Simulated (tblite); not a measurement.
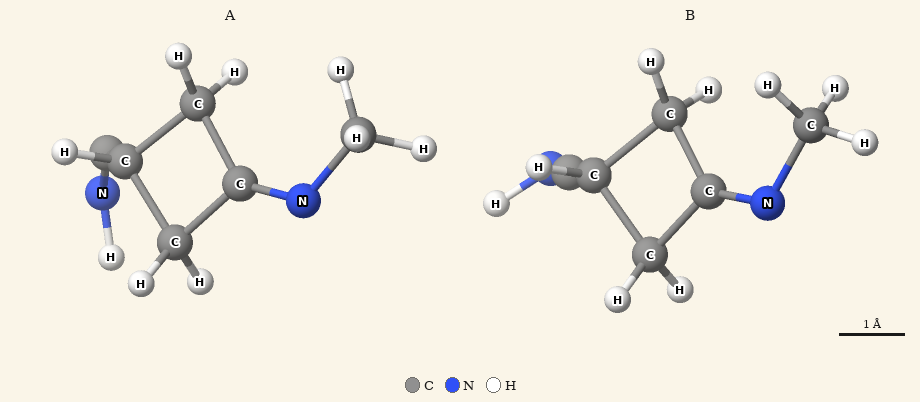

Two geometries of C6H9N2 (multiplicity 2), drawn at one scale. One is the start of a relaxation, the other its converged end. A ball-and-stick model, seen from a free direction.

Level of theory: GFN2-xTB geometry optimisation, gas phase (tblite 0.8.0). 

Which of the two is the end point?

Answer. Structure A is the relaxed one. The energy falls by 66.6 kJ/mol in 124 geometry steps. The atom that moves furthest after the best rigid fit is an H atom (1.44 Å). Largest moves by element: H 1.44 Å, N 0.43 Å, C 0.31 Å. Some distances before and after: C–N 1.169 → 1.217 Å, C–N 1.464 → 1.433 Å, C–C 1.575 → 1.548 Å, C–N 1.266 → 1.249 Å. Bond angles that change, for instance: C–C–N 178.6° → 143.4°, C–N–H 112.3° → 128.3°, C–N–C 115.0° → 121.6°. Groups turn about C–N by about 50°. Cost: 0.76 s on 1 thread of Arm Neoverse V1, with other jobs on the host.
